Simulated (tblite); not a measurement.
**SiH₃Br₂ (charge −1): geometry relaxation (part 1 of 2)**

System: SiH₃Br₂, charge −1, SMILES Br[SiH3-]Br.
Method: GFN2-xTB geometry optimisation, gas phase (tblite 0.8.0).

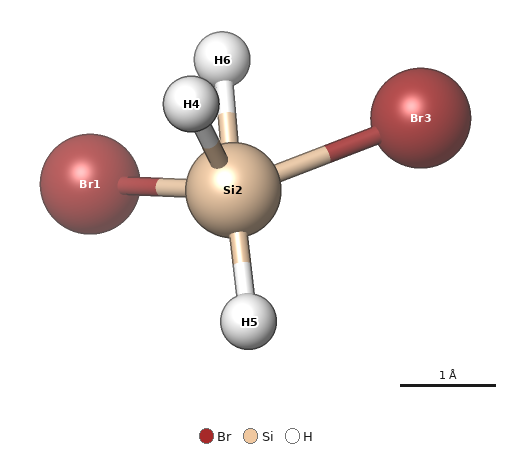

**Figure 1.** The input geometry (ball-and-stick view, seen at a tilt; atoms are numbered from 1 in the order of the input). Bond lengths as drawn: Br–Si 2.19 to 2.23 Å and H–Si 1.47 to 1.50 Å.

The input
```
{"job": {"kind": "relax", "xc": "GFN2-xTB", "basis": "xTB"}, "charge": -1, "multiplicity": 1}
Br    -1.593600     1.373100    -0.025300
Si    -0.034000    -0.160500     0.011900
Br     1.964400     0.696300    -0.496200
H      0.058100    -0.681700     1.398000
H     -0.362000    -1.216000    -0.953200
H      0.313000     1.000500     0.898900
```

The first line tells a small driver script what to run in tblite; the rest is the geometry in Å.

Run on 1 CPU thread, shared host.

Launched with:
```bash
OMP_NUM_THREADS=1 python <driver script> task.json out
```

Output
```
step      E/eV     max force
  0    -317.10330    5.056
  1    -317.95056    3.438
  2    -319.20816    1.524
  3    -319.53491    1.546
  4    -319.66414    1.503
  5    -319.75511    1.283
  6    -319.85780    0.690
  7    -319.90691    0.802
  8    -319.95343    0.645
  9    -319.96696    0.413
 10    -319.97610    0.434
 11    -319.99045    0.329
 12    -319.99424    0.218
 13    -319.99753    0.174
 14    -320.00083    0.252
 15    -320.00644    0.372
 16    -320.01630    0.555
 17    -320.03279    0.642
 18    -320.05669    0.688
 19    -320.08379    0.732
 20    -320.11284    0.880
 21    -320.17015    1.556
 22    -320.25945    1.991
 23    -320.32217    1.399
 24    -320.33234    1.110
 25    -320.41436    0.968
 26    -320.44140    0.503
 27    -320.45762    0.390
 28    -320.46223    0.285
 29    -320.46484    0.073
 30    -320.46516    0.050
 31    -320.46552    0.041
 32    -320.46562    0.038
 33    -320.46574    0.032
 34    -320.46587    0.049
 35    -320.46602    0.050
 36    -320.46610    0.036
 37    -320.46614    0.024
 38    -320.46618    0.020
 39    -320.46622    0.018
 40    -320.46625    0.013
 41    -320.46626    0.005
```

Trajectory as extended XYZ (Å, eV, eV/Å), 42 frames, from step=0 to step=41
```
6
Properties=species:S:1:pos:R:3:forces:R:3 step=0 energy=-317.10330
Br   -1.5936    1.3731   -0.0253   -4.4880   0.9230  -2.1380
Si   -0.0340   -0.1605    0.0119    1.1380   1.1450   3.0900
Br    1.9644    0.6963   -0.4962    3.1000  -0.8390  -2.8880
H     0.0581   -0.6817    1.3980   -0.4810  -1.9840  -0.5410
H    -0.3620   -1.2160   -0.9532   -0.0160   0.0800  -0.3420
H     0.3130    1.0005    0.8989    0.7470   0.6750   2.8210
6
Properties=species:S:1:pos:R:3:forces:R:3 step=1 energy=-317.95056
Br   -1.6577    1.3863   -0.0559   -3.0160   0.2450  -1.6320
Si   -0.0177   -0.1441    0.0561    0.6460   1.2950   1.7640
Br    2.0087    0.6843   -0.5375    2.1210  -0.8510  -2.2080
H     0.0512   -0.7100    1.3903   -0.4000  -1.9590  -0.1010
H    -0.3623   -1.2149   -0.9581    0.1490   0.5650   0.1480
H     0.3236    1.0102    0.9392    0.5000   0.7040   2.0290
6
Properties=species:S:1:pos:R:3:forces:R:3 step=2 energy=-319.20816
Br   -1.8207    1.4017   -0.1430   -0.6940  -0.5200  -0.6370
Si    0.0179   -0.0771    0.1532    0.0660   0.9240  -0.2190
Br    2.1231    0.6399   -0.6554    0.3340  -0.7210  -0.8150
H     0.0300   -0.8123    1.3834   -0.2490  -1.4860   0.2310
H    -0.3551   -1.1872   -0.9522    0.3510   1.1300   0.7420
H     0.3507    1.0468    1.0482    0.1920   0.6740   0.6970
6
Properties=species:S:1:pos:R:3:forces:R:3 step=3 energy=-319.53491
Br   -1.9096    1.3989   -0.1955    0.0220  -0.6290  -0.2640
Si    0.0359   -0.0289    0.1937   -0.1030   0.2080  -0.2680
Br    2.1820    0.6053   -0.7253   -0.2340  -0.5830  -0.2850
H     0.0154   -0.8884    1.3841   -0.1530  -0.7390  -0.2050
H    -0.3449   -1.1523   -0.9350    0.3860   1.2550   0.8160
H     0.3671    1.0770    1.1121    0.0820   0.4870   0.2070
6
Properties=species:S:1:pos:R:3:forces:R:3 step=4 energy=-319.66414
Br   -1.9658    1.3875   -0.2328    0.3310  -0.6240  -0.0680
Si    0.0459    0.0010    0.2185   -0.1610  -0.1750  -0.1940
Br    2.2151    0.5741   -0.7738   -0.4690  -0.4750  -0.0110
H     0.0037   -0.9453    1.3773   -0.0720  -0.2190  -0.3880
H    -0.3320   -1.1090   -0.9109    0.3710   1.2460   0.7550
H     0.3790    1.1035    1.1557   -0.0010   0.2470  -0.0940
6
Properties=species:S:1:pos:R:3:forces:R:3 step=5 energy=-319.75511
Br   -1.9991    1.3680   -0.2600    0.4570  -0.5810   0.0440
Si    0.0500    0.0173    0.2334   -0.1350  -0.2390  -0.0550
Br    2.2293    0.5434   -0.8076   -0.5470  -0.3890   0.1380
H    -0.0056   -0.9876    1.3644   -0.0130   0.1000  -0.3990
H    -0.3161   -1.0552   -0.8802    0.3080   1.1050   0.5750
H     0.3872    1.1258    1.1841   -0.0710   0.0050  -0.3030
6
Properties=species:S:1:pos:R:3:forces:R:3 step=6 energy=-319.85780
Br   -2.0205    1.3301   -0.2875    0.4760  -0.4800   0.1390
Si    0.0506    0.0287    0.2458    0.0270   0.1090   0.3720
Br    2.2278    0.4993   -0.8393   -0.5120  -0.2820   0.2420
H    -0.0160   -1.0313    1.3398    0.0430   0.3420  -0.2770
H    -0.2900   -0.9656   -0.8303    0.1050   0.5690  -0.0100
H     0.3940    1.1505    1.2055   -0.1390  -0.2580  -0.4660
6
Properties=species:S:1:pos:R:3:forces:R:3 step=7 energy=-319.90691
Br   -2.0064    1.3044   -0.2887    0.3600  -0.3910   0.1410
Si    0.0482    0.0297    0.2493    0.1550   0.4810   0.6230
Br    2.2079    0.4799   -0.8375   -0.3800  -0.2370   0.2170
H    -0.0178   -1.0343    1.3252    0.0440   0.2860  -0.1300
H    -0.2781   -0.9212   -0.8107   -0.0630   0.0830  -0.4900
H     0.3920    1.1532    1.1965   -0.1160  -0.2230  -0.3600
6
Properties=species:S:1:pos:R:3:forces:R:3 step=8 energy=-319.95343
Br   -1.9688    1.2796   -0.2744    0.1100  -0.2630   0.0870
Si    0.0460    0.0318    0.2542    0.1330   0.4620   0.3140
Br    2.1731    0.4699   -0.8159   -0.1410  -0.2040   0.1070
H    -0.0148   -1.0145    1.3143    0.0180   0.0470   0.0800
H    -0.2742   -0.8990   -0.8128   -0.1260  -0.1520  -0.6140
H     0.3845    1.1440    1.1686    0.0060   0.1110   0.0250
6
Properties=species:S:1:pos:R:3:forces:R:3 step=9 energy=-319.96696
Br   -1.9520    1.2685   -0.2660   -0.0130  -0.1960   0.0590
Si    0.0466    0.0376    0.2584    0.0250   0.1310  -0.0870
Br    2.1582    0.4656   -0.8042   -0.0270  -0.1850   0.0530
H    -0.0127   -1.0039    1.3131    0.0070  -0.0330   0.1260
H    -0.2760   -0.8977   -0.8252   -0.0730  -0.0420  -0.3940
H     0.3817    1.1417    1.1580    0.0820   0.3240   0.2430
6
Properties=species:S:1:pos:R:3:forces:R:3 step=10 energy=-319.97610
Br   -1.9477    1.2579   -0.2637   -0.0620  -0.1480   0.0590
Si    0.0479    0.0441    0.2610   -0.0220  -0.0520  -0.2040
Br    2.1521    0.4572   -0.8010    0.0260  -0.1590   0.0440
H    -0.0125   -1.0030    1.3132    0.0080   0.0050   0.0860
H    -0.2766   -0.8924   -0.8353   -0.0400   0.0220  -0.2500
H     0.3825    1.1480    1.1599    0.0900   0.3320   0.2650
6
Properties=species:S:1:pos:R:3:forces:R:3 step=11 energy=-319.99045
Br   -1.9448    1.2316   -0.2604   -0.1430  -0.0460   0.0760
Si    0.0507    0.0569    0.2644   -0.0550  -0.2390  -0.2190
Br    2.1428    0.4335   -0.7973    0.1220  -0.0960   0.0470
H    -0.0126   -1.0043    1.3133    0.0170   0.1320  -0.0340
H    -0.2771   -0.8757   -0.8582    0.0090   0.0890  -0.0120
H     0.3869    1.1698    1.1724    0.0510   0.1610   0.1420
6
Properties=species:S:1:pos:R:3:forces:R:3 step=12 energy=-319.99424
Br   -1.9477    1.2228   -0.2587   -0.1490  -0.0260   0.0860
Si    0.0512    0.0585    0.2631   -0.0340  -0.1680  -0.1340
Br    2.1430    0.4242   -0.7962    0.1350  -0.0800   0.0560
H    -0.0125   -1.0033    1.3131    0.0180   0.1570  -0.0680
H    -0.2774   -0.8698   -0.8665    0.0180   0.0870   0.0340
H     0.3893    1.1794    1.1794    0.0130   0.0300   0.0270
6
Properties=species:S:1:pos:R:3:forces:R:3 step=13 energy=-319.99753
Br   -1.9529    1.2150   -0.2554   -0.1450  -0.0180   0.0940
Si    0.0512    0.0576    0.2600    0.0010  -0.0170  -0.0300
Br    2.1458    0.4150   -0.7941    0.1370  -0.0720   0.0640
H    -0.0121   -0.9994    1.3116    0.0150   0.1380  -0.0710
H    -0.2774   -0.8637   -0.8730    0.0150   0.0600   0.0310
H     0.3913    1.1872    1.1850   -0.0230  -0.0910  -0.0890
6
Properties=species:S:1:pos:R:3:forces:R:3 step=14 energy=-320.00083
Br   -1.9609    1.2072   -0.2501   -0.1360  -0.0150   0.1020
Si    0.0512    0.0565    0.2561    0.0340   0.1420   0.0500
Br    2.1514    0.4047   -0.7904    0.1330  -0.0670   0.0720
H    -0.0113   -0.9926    1.3088    0.0100   0.0860  -0.0490
H    -0.2772   -0.8566   -0.8787    0.0080   0.0240   0.0040
H     0.3927    1.1927    1.1883   -0.0480  -0.1690  -0.1800
6
Properties=species:S:1:pos:R:3:forces:R:3 step=15 energy=-320.00644
Br   -1.9775    1.1930   -0.2383   -0.1160  -0.0120   0.1150
Si    0.0516    0.0571    0.2495    0.0650   0.3350   0.1210
Br    2.1638    0.3852   -0.7822    0.1250  -0.0600   0.0860
H    -0.0097   -0.9791    1.3031   -0.0010  -0.0170   0.0030
H    -0.2765   -0.8436   -0.8884   -0.0020  -0.0210  -0.0380
H     0.3942    1.1991    1.1903   -0.0710  -0.2250  -0.2870
6
Properties=species:S:1:pos:R:3:forces:R:3 step=16 energy=-320.01630
Br   -2.0103    1.1665   -0.2141   -0.0790  -0.0060   0.1370
Si    0.0531    0.0634    0.2383    0.0850   0.5240   0.1610
Br    2.1891    0.3478   -0.7653    0.1070  -0.0430   0.1110
H    -0.0069   -0.9546    1.2927   -0.0190  -0.1850   0.0890
H    -0.2750   -0.8189   -0.9062   -0.0070  -0.0570  -0.0840
H     0.3957    1.2076    1.1887   -0.0870  -0.2330  -0.4130
6
Properties=species:S:1:pos:R:3:forces:R:3 step=17 energy=-320.03279
Br   -2.0679    1.1195   -0.1693   -0.0160   0.0080   0.1680
Si    0.0565    0.0814    0.2203    0.0770   0.6190   0.1500
Br    2.2342    0.2816   -0.7333    0.0700  -0.0130   0.1490
H    -0.0022   -0.9154    1.2755   -0.0450  -0.4130   0.1970
H    -0.2717   -0.7746   -0.9372   -0.0010  -0.0530  -0.1210
H     0.3970    1.2193    1.1781   -0.0860  -0.1480  -0.5440
6
Properties=species:S:1:pos:R:3:forces:R:3 step=18 energy=-320.05669
Br   -2.1494    1.0474   -0.0996    0.0720   0.0290   0.1980
Si    0.0618    0.1162    0.1957    0.0250   0.4610   0.0860
Br    2.2979    0.1822   -0.6821    0.0060   0.0330   0.1950
H     0.0036   -0.8648    1.2517   -0.0750  -0.6270   0.2720
H    -0.2652   -0.7042   -0.9823    0.0220   0.0220  -0.1360
H     0.3972    1.2350    1.1507   -0.0510   0.0820  -0.6160
6
Properties=species:S:1:pos:R:3:forces:R:3 step=19 energy=-320.08379
Br   -2.2272    0.9623   -0.0195    0.1390   0.0610   0.2110
Si    0.0671    0.1613    0.1723   -0.0820  -0.0710  -0.0420
Br    2.3572    0.0714   -0.6201   -0.0530   0.0860   0.2240
H     0.0086   -0.8204    1.2273   -0.0920  -0.6870   0.2340
H    -0.2555   -0.6174   -1.0314    0.0510   0.1390  -0.1250
H     0.3956    1.2546    1.1056    0.0370   0.4730  -0.5010
6
Properties=species:S:1:pos:R:3:forces:R:3 step=20 energy=-320.11284
Br   -2.2631    0.8948    0.0409    0.1050   0.1060   0.2110
Si    0.0692    0.1950    0.1595   -0.1970  -0.7210  -0.1750
Br    2.3819   -0.0075   -0.5689   -0.0260   0.1190   0.2180
H     0.0104   -0.8023    1.2124   -0.0880  -0.5500   0.0930
H    -0.2461   -0.5460   -1.0689    0.0690   0.2150  -0.0930
H     0.3937    1.2778    1.0591    0.1370   0.8310  -0.2540
6
Properties=species:S:1:pos:R:3:forces:R:3 step=21 energy=-320.17015
Br   -2.3079    0.7772    0.1471    0.0650   0.1540   0.1820
Si    0.0689    0.2391    0.1373   -0.3050  -1.5050  -0.2510
Br    2.4100   -0.1385   -0.4753   -0.0180   0.1630   0.1850
H     0.0122   -0.7807    1.1900   -0.0710  -0.2810  -0.1270
H    -0.2306   -0.4226   -1.1419    0.1060   0.3490   0.0390
H     0.3933    1.3373    0.9769    0.2240   1.1210  -0.0280
6
Properties=species:S:1:pos:R:3:forces:R:3 step=22 energy=-320.25945
Br   -2.3278    0.6307    0.2818   -0.0360   0.2110   0.0950
Si    0.0623    0.2746    0.1139   -0.2780  -1.9690  -0.0910
Br    2.4150   -0.2888   -0.3494    0.0150   0.2050   0.0900
H     0.0118   -0.7736    1.1657   -0.0370   0.0870  -0.3410
H    -0.2088   -0.2631   -1.2338    0.1260   0.4390   0.2490
H     0.3934    1.4320    0.8559    0.2100   1.0270  -0.0020
6
Properties=species:S:1:pos:R:3:forces:R:3 step=23 energy=-320.32217
Br   -2.2481    0.5565    0.3658   -0.7940   0.3080   0.1110
Si    0.0438    0.2525    0.1166    0.2220  -1.3120   0.4320
Br    2.3443   -0.3337   -0.2529    0.5160   0.0820  -0.0370
H     0.0033   -0.8297    1.1626   -0.0020   0.4330  -0.4570
H    -0.1874   -0.1568   -1.2738    0.0310   0.2690   0.1360
H     0.3900    1.5230    0.7158    0.0260   0.2200  -0.1860
```

The GFN2-xTB geometry optimisation behind this (6 atoms in its input) took 0.24 s of wall time on one thread of Arm Neoverse V2. The machine was shared with other jobs.
